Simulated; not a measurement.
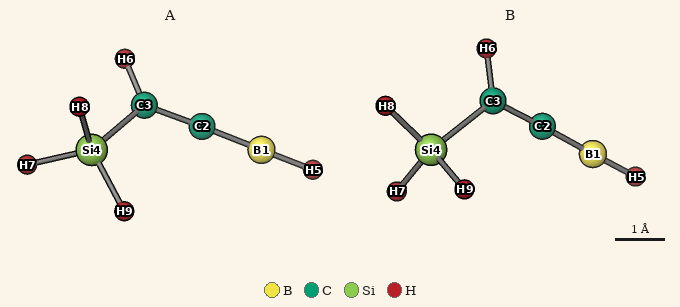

Two geometries of C$_{2}$H$_{5}$BSi, drawn at one scale. One is the start of a relaxation, the other its converged end. Style: ball-and-stick. Shown at a tilt.

All numbers below come from RKS PBE/def2-SVP. (no spin polarisation; force threshold 0.015 eV/Å; at most 40 steps)

**Which geometry has the lower energy?**

Structure A is the relaxed one. The run was meant to prepare an end point of a later path (torsion) calculation, from a guessed geometry; whether the relaxed structure still is that end point isn't judged here. After 20 accepted moves (23 points after the start) the energy has fallen by 0.122 eV. The largest force component goes from 1 to 0.0092 eV/Å. The line search rejected the trial steps at points 8, 9, 16 of the run, counted from 0. The largest moves after the best rigid fit, 0.89 Å, are those of H7 and H8. Largest moves by element: H 0.89 Å, C 0.34 Å, B 0.30 Å, Si 0.02 Å. Near-neighbour distances that change, for instance: B1–H5 1.146 → 1.192 Å, Si4–H8 1.464 → 1.507 Å, Si4–H7 1.466 → 1.507 Å, Si4–H9 1.465 → 1.499 Å. Bond angles that change, for instance: H7–Si4–H8 110.2° → 107.5°. Among other motions, groups turn about C3–Si4 by about 55°. The run took 55 s on 1 thread of Arm Neoverse V2 (shared host), peak memory 0.12 GiB.
